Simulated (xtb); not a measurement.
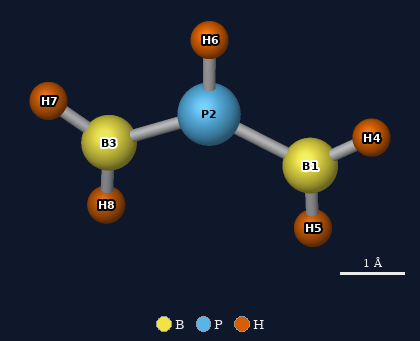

Figure 1. The structure as given in the input (ball-and-stick view, seen at a tilt; atoms are numbered from 1 in the order of the input).

**Geometry relaxation of B₂PH₅ (part 1 of 2)**

System: B₂PH₅.
Method: GFN2-xTB (xtb 6.7.1).

The geometry comes from this level: GFN2-xTB.

The input (mol.xyz)
```
8

B     -1.22288000     0.75511000    -0.77319000
P     -0.05323000     0.24413000     0.48924000
B      1.28988000    -0.93835000     0.34608000
H     -2.09321000     1.49313000    -0.52353000
H     -1.08403000     0.33102000    -1.85529000
H     -0.27511000     0.74897000     1.74941000
H      1.94027000    -1.22615000     1.27317000
H      1.49831000    -1.40784000    -0.70589000
```

File .CHRG
```
0
```

File .UHF
```
0
```

Hardware: 1 thread of Intel Xeon (Granite Rapids), 64 GiB of memory available, shared host.

Launch command:
```bash
xtb mol.xyz --gfn 2 -o tight --parallel 1 | tee run.log
```

The program's output
```
* xtb version 6.7.1
   ID    Z sym.   atoms
    1    5 B      1, 3
    2   15 P      2
    3    1 H      4-8

           -------------------------------------------------
          |                Calculation Setup                |
           -------------------------------------------------

          program call               : xtb mol.xyz --gfn 2 -o tight --parallel 1
          coordinate file            : mol.xyz
          omp threads                :                     1

           -------------------------------------------------
          |                 G F N 2 - x T B                 |
           -------------------------------------------------

      * Hamiltonian:
        H0-scaling (s, p, d)           1.850000    2.230000    2.230000
        zeta-weighting                 0.500000
      * Dispersion:
        s8                             2.700000
        a1                             0.520000
        a2                             5.000000
        s9                             5.000000
      * Repulsion:
        kExp                           1.500000    1.000000
        rExp                           1.000000
      * Coulomb:
        alpha                          2.000000
        third order                    shell-resolved
        anisotropic                    true
        a3                             3.000000
        a5                             4.000000
        cn-shift                       1.200000
        cn-exp                         4.000000
        max-rad                        5.000000

          ...................................................
          :                      SETUP                      :
          :.................................................:
          :  # basis functions                  23          :
          :  # atomic orbitals                  22          :
          :  # shells                           12          :
          :  # electrons                        16          :
          :  max. iterations                   250          :
          :  Hamiltonian                  GFN2-xTB          :
          :  restarted?                      false          :
          :  GBSA solvation                  false          :
          :  PC potential                    false          :
          :  electronic temp.          300.0000000     K    :
          :  accuracy                    1.0000000          :
          :  -> integral cutoff          0.2500000E+02      :
          :  -> integral neglect         0.1000000E-07      :
          :  -> SCF convergence          0.1000000E-05 Eh   :
          :  -> wf. convergence          0.1000000E-03 e    :
          :  Broyden damping             0.4000000          :
          :  net charge                          0          :
          :  unpaired electrons                  0          :
          ...................................................

 iter      E             dE          RMSdq      gap      omega  full diag
   1     -7.3245936 -0.732459E+01  0.117E+01    3.81       0.0  T
   2     -7.5840374 -0.259444E+00  0.802E+00    2.07       1.0  T
   3     -7.5936819 -0.964454E-02  0.394E+00    2.71       1.0  T
   4     -7.5964741 -0.279222E-02  0.152E+00    2.51       1.0  T
   5     -7.5805016  0.159725E-01  0.205E+00    2.99       1.0  T
   6     -7.6034694 -0.229678E-01  0.256E-01    2.69       1.0  T
   7     -7.6033323  0.137040E-03  0.263E-01    2.69       1.0  T
   8     -7.6034209 -0.885982E-04  0.207E-01    2.68       1.0  T
   9     -7.6036221 -0.201170E-03  0.113E-02    2.65       3.1  T
  10     -7.6036219  0.165735E-06  0.127E-02    2.65       2.8  T
  11     -7.6036225 -0.552872E-06  0.419E-03    2.65       8.4  T
  12     -7.6036226 -0.846356E-07  0.329E-04    2.65     107.4  T
  13     -7.6036226 -0.199440E-09  0.115E-04    2.65     307.9  T

   *** convergence criteria satisfied after 13 iterations ***

         #    Occupation            Energy/Eh            Energy/eV
      -------------------------------------------------------------
         1        2.0000           -0.6414649             -17.4551
         2        2.0000           -0.4998580             -13.6018
         3        2.0000           -0.4916599             -13.3787
         4        2.0000           -0.4574205             -12.4470
         5        2.0000           -0.4319265             -11.7533
         6        2.0000           -0.4201403             -11.4326
         7        2.0000           -0.4073261             -11.0839
         8        2.0000           -0.3665398              -9.9741 (HOMO)
         9                         -0.2690667              -7.3217 (LUMO)
        10                         -0.1973819              -5.3710
        11                         -0.1240036              -3.3743
        12                         -0.0479443              -1.3046
        13                         -0.0154623              -0.4208
       ...                                ...                  ...
        22                          1.2278200              33.4107
      -------------------------------------------------------------
                  HL-Gap            0.0974731 Eh            2.6524 eV
             Fermi-level           -0.3178033 Eh           -8.6479 eV

 SCC (total)                   0 d,  0 h,  0 min,  0.003 sec
 SCC setup                      ...        0 min,  0.000 sec (  1.550%)
 Dispersion                     ...        0 min,  0.000 sec (  0.709%)
 classical contributions        ...        0 min,  0.000 sec (  0.305%)
 integral evaluation            ...        0 min,  0.001 sec ( 16.978%)
 iterations                     ...        0 min,  0.002 sec ( 60.303%)
 molecular gradient             ...        0 min,  0.001 sec ( 18.498%)
 printout                       ...        0 min,  0.000 sec (  1.452%)

         :::::::::::::::::::::::::::::::::::::::::::::::::::::
         ::                     SUMMARY                     ::
         :::::::::::::::::::::::::::::::::::::::::::::::::::::
         :: total energy              -7.512940058991 Eh    ::
         :: gradient norm              0.000261783029 Eh/a0 ::
         :: HOMO-LUMO gap              2.652377666169 eV    ::
         ::.................................................::
         :: SCC energy                -7.603621869986 Eh    ::
         :: -> isotropic ES            0.040890515646 Eh    ::
         :: -> anisotropic ES          0.005320633180 Eh    ::
         :: -> anisotropic XC          0.001468141013 Eh    ::
         :: -> dispersion             -0.003597634455 Eh    ::
         :: repulsion energy           0.090681810995 Eh    ::
         :: add. restraining           0.000000000000 Eh    ::
         :: total charge              -0.000000000000 e     ::
         :::::::::::::::::::::::::::::::::::::::::::::::::::::

      -----------------------------------------------------------
     |                   =====================                   |
     |                        A N C O P T                        |
     |                   =====================                   |
     |               Approximate Normal Coordinate               |
     |                Rational Function Optimizer                |
      -----------------------------------------------------------
      -----------------------------------------------------------
     |                   =====================                   |
     |                        A N C O P T                        |
     |                   =====================                   |
     |               Approximate Normal Coordinate               |
     |                Rational Function Optimizer                |
      -----------------------------------------------------------

          ...................................................
          :                      SETUP                      :
          :.................................................:
          :   optimization level             tight          :
          :   max. optcycles                   200          :
          :   ANC micro-cycles                  20          :
          :   degrees of freedom                18          :
          :.................................................:
          :   RF solver                   davidson          :
          :   write xtbopt.log                true          :
          :   linear?                        false          :
          :   energy convergence         0.1000000E-05 Eh   :
          :   grad. convergence          0.8000000E-03 Eh/α :
          :   maxmium RF displ.          1.0000000          :
          :   Hlow (freq-cutoff)         0.1000000E-01      :
          :   Hmax (freq-cutoff)         5.0000000          :
          :   S6 in model hess.         20.0000000          :
          ...................................................

generating ANC from exact Hessian ...
Using Lindh-Hessian (1995)
 Shifting diagonal of input Hessian by    7.2665230310024224E-003
 Lowest  eigenvalues of input Hessian
    0.000000    0.000000    0.000000    0.000000    0.000000    0.000000
    0.010000    0.011230    0.016173    0.016990    0.022051    0.038091
    0.039521    0.053720    0.054230    0.089558    0.116617    0.239070
 Highest eigenvalues
    0.418663    0.650328    0.881910    0.895737    1.026200    1.247435

........................................................................
.............................. CYCLE    1 ..............................
........................................................................

 iter      E             dE          RMSdq      gap      omega  full diag
   1     -7.6036226 -0.760362E+01  0.325E-05    2.65       0.0  T
   2     -7.6036226 -0.388045E-11  0.142E-05    2.65    2482.3  T
   3     -7.6036226 -0.582645E-12  0.580E-06    2.65    6094.2  T
     SCC iter.                  ...        0 min,  0.001 sec
     gradient                   ...        0 min,  0.001 sec
 * total energy  :    -7.5129401 Eh     change       -0.3619327E-10 Eh
   gradient norm :     0.0002618 Eh/α   predicted     0.0000000E+00 (-100.00%)
   displ. norm   :     0.0064627 α      lambda       -0.3762389E-06
   maximum displ.:     0.0041736 α      in ANC's #2, #3, #4, ...

   *** GEOMETRY OPTIMIZATION CONVERGED AFTER 1 ITERATIONS ***

------------------------------------------------------------------------
 total energy gain   :        -0.0000000 Eh       -0.0000 kcal/mol
 total RMSD          :         0.0000000 a0        0.0000 Å
 total power (kW/mol):        -0.0000001 (step)   -0.0000 (real)
------------------------------------------------------------------------

 ANCopt (total)                0 d,  0 h,  0 min,  0.002 sec
 optimizer setup                ...        0 min,  0.000 sec (  3.050%)
 model hessian                  ...        0 min,  0.000 sec (  5.877%)
 ANC generation                 ...        0 min,  0.000 sec (  2.732%)
 coordinate transformation      ...        0 min,  0.000 sec (  0.434%)
 single point calculation       ...        0 min,  0.002 sec ( 79.370%)
 optimization log               ...        0 min,  0.000 sec (  2.141%)
 hessian update                 ...        0 min,  0.000 sec (  0.029%)
 rational function              ...        0 min,  0.000 sec (  4.208%)

================
 final structure:
================
8
 xtb: 6.7.1
B           -1.22288000000000        0.75511000000000       -0.77319000000000
P           -0.05323000000000        0.24413000000000        0.48924000000000
B            1.28988000000000       -0.93835000000000        0.34608000000000
H           -2.09321000000000        1.49313000000000       -0.52353000000000
H           -1.08403000000000        0.33102000000000       -1.85529000000000
H           -0.27511000000000        0.74897000000000        1.74941000000000
H            1.94027000000000       -1.22615000000000        1.27317000000000
H            1.49831000000000       -1.40784000000000       -0.70589000000000

 Bond Distances (Angstroems)
```

Run time: the xtb run behind this (8 atoms in its input) took 0.04 s on one thread of Intel Xeon 6975P-C (Granite Rapids). The machine was shared, so the time is rough.
